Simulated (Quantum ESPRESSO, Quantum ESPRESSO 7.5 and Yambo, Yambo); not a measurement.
## A GW chain in Yambo: SnSeS (1T monolayer (Janus))

How does a plane-wave GW calculation on SnSeS (1T monolayer (Janus)) run from the first input to the gap?

Calculated with Quantum ESPRESSO 7.5 and Yambo 5.3.0; PBE and many-body steps on it, plane waves.

### 1. The structure

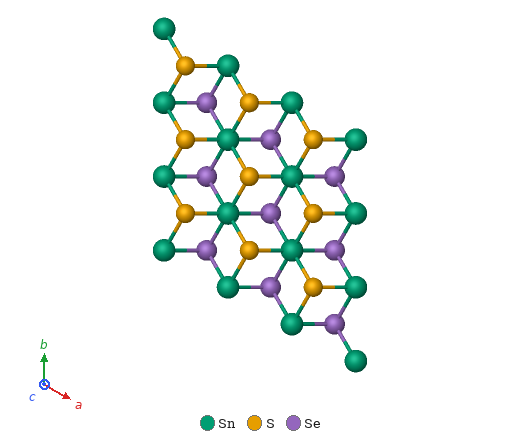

The starting structure, seen from above (tin teal, sulfur orange, selenium purple). 3×3×1 cells are drawn. Some periodic images of atoms are drawn too.

The cell holds 3 atoms: 1 Sn, 1 S and 1 Se. Its edges and angles: a = 3.789 Å, b = 3.789 Å, c = 15.000 Å, α = 90.0°, β = 90.0°, γ = 120.0°. Vacuum lies along c.

The structure was relaxed with PBE. The runs that relaxed it are not among those shown.

### 2. Ground state

This step: Quantum ESPRESSO 7.5; DFT, PBE, plane waves, norm-conserving pseudopotentials.

The ground-state density comes first.

pw.in

```
&control
  calculation = 'scf'
  prefix = 'x'
  outdir = 'o'
  pseudo_dir = 'pseudo'
/
&system
  ibrav = 0
  nat = 3
  ntyp = 3
  ecutwfc = 104.0
  nbnd = 31
  force_symmorphic = .true.
/
&electrons
  conv_thr = 1e-10
  electron_maxstep = 80
  mixing_beta = 0.5
/
ATOMIC_SPECIES
  Sn 118.71 Sn.upf
  S 32.06 S.upf
  Se 78.971 Se.upf
CELL_PARAMETERS angstrom
  3.7894614541 -0.0000000000 0.0000000000
  -1.8947307270 3.2817698859 0.0000000000
  0.0000000000 0.0000000000 15.0000000000
ATOMIC_POSITIONS crystal
  Sn 0.0000000000 0.0000000000 0.5034423707
  S 0.3333333333 0.6666666667 0.6008069445
  Se 0.6666666667 0.3333333333 0.3957506848
K_POINTS automatic
  9 9 1 0 0 0
```

Started as:

```bash
$ OMP_NUM_THREADS=1 mpirun -n 4 pw.x -nk 4 -in pw.in > pw.out
```

The log of the run:

```text
Program PWSCF v.7.5 starts

     This program is part of the open-source Quantum ESPRESSO suite
     for quantum simulation of materials; please cite
         "P. Giannozzi et al., J. Phys.:Condens. Matter 21 395502 (2009);
         "P. Giannozzi et al., J. Phys.:Condens. Matter 29 465901 (2017);
         "P. Giannozzi et al., J. Chem. Phys. 152 154105 (2020);
     in publications or presentations arising from this work. More details at
     Message from routine setup:
     using ibrav=0 with symmetry is DISCOURAGED, use correct ibrav instead

     G-vector sticks info

     bravais-lattice index     =            0
     lattice parameter (alat)  =       7.1610  a.u.
     unit-cell volume          =    1258.8485 (a.u.)^3
     number of atoms/cell      =            3
     number of atomic types    =            3
     number of electrons       =        52.00
     number of Kohn-Sham states=           31
     kinetic-energy cutoff     =     104.0000  Ry
     charge density cutoff     =     416.0000  Ry
     scf convergence threshold =      1.0E-10
     mixing beta               =       0.5000
     number of iterations used =            8  plain     mixing
     Exchange-correlation= PBE
                           (   1   4   3   4   0   0   0)

     celldm(1)=   7.161044  celldm(2)=   0.000000  celldm(3)=   0.000000
     celldm(4)=   0.000000  celldm(5)=   0.000000  celldm(6)=   0.000000

     crystal axes: (cart. coord. in units of alat)
               a(1) = (   1.000000  -0.000000   0.000000 )
               a(2) = (  -0.500000   0.866025   0.000000 )
               a(3) = (   0.000000   0.000000   3.958346 )

     reciprocal axes: (cart. coord. in units 2 pi/alat)
               b(1) = (  1.000000  0.577350 -0.000000 )
               b(2) = (  0.000000  1.154701 -0.000000 )
               b(3) = ( -0.000000 -0.000000  0.252631 )
     Pseudo is Norm-conserving + core correction, Zval = 22.0
     Generated using ONCVPSP code by D. R. Hamann
     Using radial grid of 1628 points,  6 beta functions with:
     Pseudo is Norm-conserving + core correction, Zval =  6.0
     Generated using ONCVPSP code by D. R. Hamann
     Using radial grid of 1146 points,  6 beta functions with:
     Pseudo is Norm-conserving + core correction, Zval = 24.0
     Generated using ONCVPSP code by D. R. Hamann
     Using radial grid of 1214 points,  6 beta functions with:
     Sn               22.00   118.71000     Sn( 1.00)
     S                 6.00    32.06000     S ( 1.00)
     Se               24.00    78.97100     Se( 1.00)

      6 Sym. Ops. (no inversion) found

   Cartesian axes

     site n.     atom                  positions (alat units)
         1        Sn     tau(   1) = (   0.0000000   0.0000000   1.9927991  )
         2        S      tau(   2) = (  -0.0000000   0.5773503   2.3782018  )
         3        Se     tau(   3) = (   0.5000000   0.2886751   1.5665182  )

     number of k points=    12
                       cart. coord. in units 2pi/alat
        k(    1) = (   0.0000000   0.0000000   0.0000000), wk =   0.0246914
        k(    2) = (   0.0000000   0.1283001   0.0000000), wk =   0.1481481
        k(    3) = (   0.0000000   0.2566001   0.0000000), wk =   0.1481481
        k(    4) = (   0.0000000   0.3849002   0.0000000), wk =   0.1481481
        k(    5) = (   0.0000000   0.5132002   0.0000000), wk =   0.1481481
        k(    6) = (   0.1111111   0.1924501   0.0000000), wk =   0.1481481
        k(    7) = (   0.1111111   0.3207501   0.0000000), wk =   0.2962963
        k(    8) = (   0.1111111   0.4490502   0.0000000), wk =   0.2962963
        k(    9) = (   0.1111111   0.5773503   0.0000000), wk =   0.1481481
        k(   10) = (   0.2222222   0.3849002   0.0000000), wk =   0.1481481
        k(   11) = (   0.2222222   0.5132002   0.0000000), wk =   0.2962963
        k(   12) = (   0.3333333   0.5773503   0.0000000), wk =   0.0493827

     Dense  grid:   180431 G-vectors     FFT dimensions: (  48,  48, 192)

     Initial potential from superposition of free atoms

     starting charge      51.9984, renormalised to      52.0000
     Starting wfcs are   30 randomized atomic wfcs +    1 random wfcs

     per-process dynamical memory:   141.0 Mb

     Self-consistent Calculation

     iteration #  1     ecut=   104.00 Ry     beta= 0.50

     Threshold (ethr) on eigenvalues was too large:
     Diagonalizing with lowered threshold

     total energy              =   -1141.78739814 Ry
     estimated scf accuracy    <       0.11245734 Ry

     iteration #  2     ecut=   104.00 Ry     beta= 0.50

     total energy              =   -1141.80346810 Ry
     estimated scf accuracy    <       0.04973929 Ry

     iteration #  3     ecut=   104.00 Ry     beta= 0.50

     total energy              =   -1141.81109890 Ry
     estimated scf accuracy    <       0.03244738 Ry

     iteration #  4     ecut=   104.00 Ry     beta= 0.50

     total energy              =   -1141.81627435 Ry
     estimated scf accuracy    <       0.00554023 Ry

     iteration #  5     ecut=   104.00 Ry     beta= 0.50

     total energy              =   -1141.81702076 Ry
     estimated scf accuracy    <       0.00023582 Ry

     iteration #  6     ecut=   104.00 Ry     beta= 0.50

     total energy              =   -1141.81703195 Ry
     estimated scf accuracy    <       0.00000753 Ry

     iteration #  7     ecut=   104.00 Ry     beta= 0.50

     total energy              =   -1141.81703369 Ry
     estimated scf accuracy    <       0.00000056 Ry

     iteration #  8     ecut=   104.00 Ry     beta= 0.50

     total energy              =   -1141.81703379 Ry
     estimated scf accuracy    <       0.00000003 Ry

     iteration #  9     ecut=   104.00 Ry     beta= 0.50

     total energy              =   -1141.81703380 Ry
     estimated scf accuracy    <       0.00000001 Ry

     iteration # 10     ecut=   104.00 Ry     beta= 0.50

     total energy              =   -1141.81703380 Ry
     estimated scf accuracy    <          3.5E-10 Ry

     iteration # 11     ecut=   104.00 Ry     beta= 0.50

     End of self-consistent calculation

          k = 0.0000 0.0000 0.0000 ( 22611 PWs)   bands (ev):

  -207.3500-146.8413-146.8413-146.8098-129.6005 -85.3782 -85.3782 -85.3729
   -47.0240 -47.0240 -46.9949 -46.9949 -46.9845 -21.5830 -21.5830 -21.5533
   -21.5369 -21.5369 -13.8862 -12.4251  -5.8099  -1.5105  -1.3414  -1.3414
    -0.4541  -0.4541   1.1896   2.8234   4.3414   4.3414   4.9583

          k = 0.0000 0.1283 0.0000 ( 22582 PWs)   bands (ev):

  -207.3500-146.8413-146.8413-146.8098-129.6005 -85.3782 -85.3782 -85.3729
   -47.0240 -47.0239 -46.9949 -46.9949 -46.9844 -21.5879 -21.5779 -21.5497
   -21.5403 -21.5367 -13.7657 -12.3428  -5.8534  -2.1114  -1.5933  -1.4589
    -1.1274  -0.4706   1.6735   3.4200   4.2021   4.6136   5.2357

          k = 0.0000 0.2566 0.0000 ( 22574 PWs)   bands (ev):

  -207.3500-146.8413-146.8413-146.8098-129.6005 -85.3783 -85.3782 -85.3729
   -47.0240 -47.0238 -46.9949 -46.9949 -46.9843 -21.6024 -21.5672 -21.5498
   -21.5375 -21.5340 -13.4197 -12.1322  -6.1084  -3.3264  -2.1239  -2.0923
    -1.3073  -0.5801   1.6478   3.7191   5.0427   5.1457   5.6804

          k = 0.0000 0.3849 0.0000 ( 22564 PWs)   bands (ev):

     [... further k-points ...]

     highest occupied, lowest unoccupied level (ev):    -0.4541    0.5664

!    total energy              =   -1141.81703380 Ry
     estimated scf accuracy    <          3.7E-11 Ry

     The total energy is the sum of the following terms:
     one-electron contribution =   -2861.65850183 Ry
     hartree contribution      =    1388.19138534 Ry
     xc contribution           =    -118.05807604 Ry
     ewald contribution        =     449.70815873 Ry

     convergence has been achieved in  11 iterations

     XML data file, charge density, pseudopotentials, collected wavefunctions

=------------------------------------------------------------------------------=
   JOB DONE.
=------------------------------------------------------------------------------=
```

It took 48 s on 4 MPI ranks of Arm Neoverse V1, shared host; peak memory 0.95 GiB; 3.2 min of CPU time.

This step gave:

```yaml
total_energy: -15535.2122 eV
gap: 1.020 eV
k_of_the_valence_top: 0, 0, 0
k_of_the_conduction_bottom: 0, 0.4444, 0
least_direct_gap: 1.404 eV
```

The gap is indirect, with the least direct gap 0.38 eV higher.

### 3. Bands along the symmetry lines

The cheap functional maps the bands first; the places of the edges decide which points the dearer methods must see.

pw.in

```
&control
  calculation = 'bands'
  prefix = 'x'
  outdir = 'o'
  pseudo_dir = 'pseudo'
/
&system
  ibrav = 0
  nat = 3
  ntyp = 3
  ecutwfc = 104.0
  nbnd = 32
  force_symmorphic = .true.
/
&electrons
  conv_thr = 1e-9
  electron_maxstep = 80
  diago_full_acc = .true.
  diago_thr_init = 5e-6
/
ATOMIC_SPECIES
  Sn 118.71 Sn.upf
  S 32.06 S.upf
  Se 78.971 Se.upf
CELL_PARAMETERS angstrom
  3.7894614541 -0.0000000000 0.0000000000
  -1.8947307270 3.2817698859 0.0000000000
  0.0000000000 0.0000000000 15.0000000000
ATOMIC_POSITIONS crystal
  Sn 0.0000000000 0.0000000000 0.5034423707
  S 0.3333333333 0.6666666667 0.6008069445
  Se 0.6666666667 0.3333333333 0.3957506848
K_POINTS crystal
  25
  0.00000000 0.00000000 0.00000000 1
  0.06250000 0.00000000 0.00000000 1
  0.12500000 0.00000000 0.00000000 1
  0.18750000 0.00000000 0.00000000 1
  0.25000000 0.00000000 0.00000000 1
  0.31250000 0.00000000 0.00000000 1
  0.37500000 0.00000000 0.00000000 1
  0.43750000 0.00000000 0.00000000 1
  0.50000000 0.00000000 0.00000000 1
  0.47916667 0.04166667 0.00000000 1
  0.45833333 0.08333333 0.00000000 1
  0.43750000 0.12500000 0.00000000 1
  0.41666666 0.16666666 0.00000000 1
  0.39583333 0.20833333 0.00000000 1
  0.37500000 0.25000000 0.00000000 1
  0.35416666 0.29166666 0.00000000 1
  0.33333333 0.33333333 0.00000000 1
  0.29166666 0.29166666 0.00000000 1
  0.25000000 0.25000000 0.00000000 1
  0.20833333 0.20833333 0.00000000 1
  0.16666666 0.16666666 0.00000000 1
  0.12500000 0.12500000 0.00000000 1
  0.08333333 0.08333333 0.00000000 1
  0.04166667 0.04166667 0.00000000 1
  0.00000000 0.00000000 0.00000000 1
```

The log of the run:

```text
[banner, memory and clock lines left out]
Program PWSCF v.7.5 starts

     Atomic positions and unit cell read from directory:
     o/x.save/

     Message from routine setup:
     using ibrav=0 with symmetry is DISCOURAGED, use correct ibrav instead

     G-vector sticks info

     bravais-lattice index     =            0
     lattice parameter (alat)  =       7.1610  a.u.
     unit-cell volume          =    1258.8485 (a.u.)^3
     number of atoms/cell      =            3
     number of atomic types    =            3
     number of electrons       =        52.00
     number of Kohn-Sham states=           32
     kinetic-energy cutoff     =     104.0000  Ry
     charge density cutoff     =     416.0000  Ry
     Exchange-correlation= PBE
                           (   1   4   3   4   0   0   0)

     celldm(1)=   7.161044  celldm(2)=   0.000000  celldm(3)=   0.000000
     celldm(4)=   0.000000  celldm(5)=   0.000000  celldm(6)=   0.000000

     crystal axes: (cart. coord. in units of alat)
               a(1) = (   1.000000  -0.000000   0.000000 )
               a(2) = (  -0.500000   0.866025   0.000000 )
               a(3) = (   0.000000   0.000000   3.958346 )

     reciprocal axes: (cart. coord. in units 2 pi/alat)
               b(1) = (  1.000000  0.577350 -0.000000 )
               b(2) = (  0.000000  1.154701 -0.000000 )
               b(3) = ( -0.000000 -0.000000  0.252631 )
     Pseudo is Norm-conserving + core correction, Zval = 22.0
     Generated using ONCVPSP code by D. R. Hamann
     Using radial grid of 1628 points,  6 beta functions with:
     Pseudo is Norm-conserving + core correction, Zval =  6.0
     Generated using ONCVPSP code by D. R. Hamann
     Using radial grid of 1146 points,  6 beta functions with:
     Pseudo is Norm-conserving + core correction, Zval = 24.0
     Generated using ONCVPSP code by D. R. Hamann
     Using radial grid of 1214 points,  6 beta functions with:
     Sn               22.00   118.71000     Sn( 1.00)
     S                 6.00    32.06000     S ( 1.00)
     Se               24.00    78.97100     Se( 1.00)

      6 Sym. Ops. (no inversion) found

   Cartesian axes

     site n.     atom                  positions (alat units)
         1        Sn     tau(   1) = (   0.0000000   0.0000000   1.9927991  )
         2        S      tau(   2) = (  -0.0000000   0.5773503   2.3782018  )
         3        Se     tau(   3) = (   0.5000000   0.2886751   1.5665182  )

     number of k points=    25
                       cart. coord. in units 2pi/alat
        k(    1) = (   0.0000000   0.0000000   0.0000000), wk =   0.0800000
        k(    2) = (   0.0625000   0.0360844   0.0000000), wk =   0.0800000
        k(    3) = (   0.1250000   0.0721688   0.0000000), wk =   0.0800000
[...]
[... 13 further rows ...]
        k(   24) = (   0.0416667   0.0721688   0.0000000), wk =   0.0800000
        k(   25) = (   0.0000000   0.0000000   0.0000000), wk =   0.0800000

     Dense  grid:   180431 G-vectors     FFT dimensions: (  48,  48, 192)

     The potential is recalculated from file :
     o/x.save/charge-density

     Starting wfcs are   30 randomized atomic wfcs +    2 random wfcs

     Band Structure Calculation

     End of band structure calculation

          k = 0.0000 0.0000 0.0000 ( 22611 PWs)   bands (ev):

  -207.3500-146.8413-146.8413-146.8098-129.6006 -85.3782 -85.3782 -85.3730
   -47.0240 -47.0240 -46.9949 -46.9949 -46.9845 -21.5831 -21.5831 -21.5534
   -21.5370 -21.5370 -13.8862 -12.4251  -5.8099  -1.5106  -1.3414  -1.3414
    -0.4541  -0.4541   1.1896   2.8234   4.3414   4.3414   4.9583   5.5295

          k = 0.0625 0.0361 0.0000 ( 22615 PWs)   bands (ev):

  -207.3500-146.8413-146.8413-146.8098-129.6006 -85.3782 -85.3782 -85.3730
[...]
k = 0.1250 0.0722 0.0000 ( 22598 PWs)   bands (ev):

  -207.3500-146.8413-146.8413-146.8098-129.6006 -85.3783 -85.3782 -85.3730
[...]
k = 0.0417 0.0722 0.0000 ( 22593 PWs)   bands (ev):

  -207.3500-146.8413-146.8413-146.8098-129.6006 -85.3782 -85.3782 -85.3730
[...]
k = 0.0000 0.0000 0.0000 ( 22611 PWs)   bands (ev):

  -207.3500-146.8413-146.8413-146.8098-129.6006 -85.3782 -85.3782 -85.3730
[...]
-21.5370 -21.5370 -13.8862 -12.4251  -5.8099  -1.5106  -1.3414  -1.3414
    -0.4541  -0.4541   1.1896   2.8234   4.3414   4.3414   4.9583   5.5295

     XML data file, pseudopotentials, collected wavefunctions
```

Run time: 24 s. Hardware: 4 MPI ranks; peak memory 0.69 GiB; 97 s of CPU time.

This step gave:

| Quantity | Value |
| --- | --- |
| gap | 0.9617 eV |
| k of the valence top | 0, 0, 0 |
| k of the conduction bottom | 0.5, 0, 0 |
| least direct gap | 1.359 eV |

The gap is 0.962 eV, −0.059 eV from the run before at this level.

The electronic bands at the labelled points (eV, zero at the top of the highest filled band):

| point | band 23 | band 24 | band 25 | band 26 | band 27 | band 28 | band 29 | band 30 |
| --- | --- | --- | --- | --- | --- | --- | --- | --- |
| Γ | -0.89 | -0.89 | 0.00 | 0.00 | 1.64 | 3.28 | 4.80 | 4.80 |
| M | -2.37 | -2.23 | -0.72 | -0.40 | 0.96 | 4.26 | 5.70 | 5.92 |
| K | -3.52 | -3.23 | -0.91 | -0.77 | 2.01 | 5.47 | 5.59 | 6.71 |
| Γ | -0.89 | -0.89 | 0.00 | 0.00 | 1.64 | 3.28 | 4.80 | 4.80 |

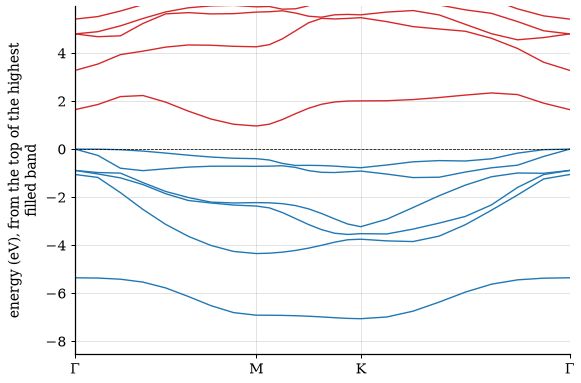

Electronic bands along the path; lines of filled and empty bands in two colours.

(Continued in part 2 of 3.)

[Paths, hosts, dates, memory and timing lines, banners, echoed tables and standing remarks are left out of the program output.]

[Logs are printed without paths, hosts, clocks, repeated set-up lines and the standing remarks that a program may print on its own settings, such as how far it seeks lower states.]

[Runs of the session that timed out or met a known fault of the program may be left out.]

[Hosts, paths, dates, database ids (printed as entryN), source tags and the programs' standing remarks are cut or masked in the printed files.]
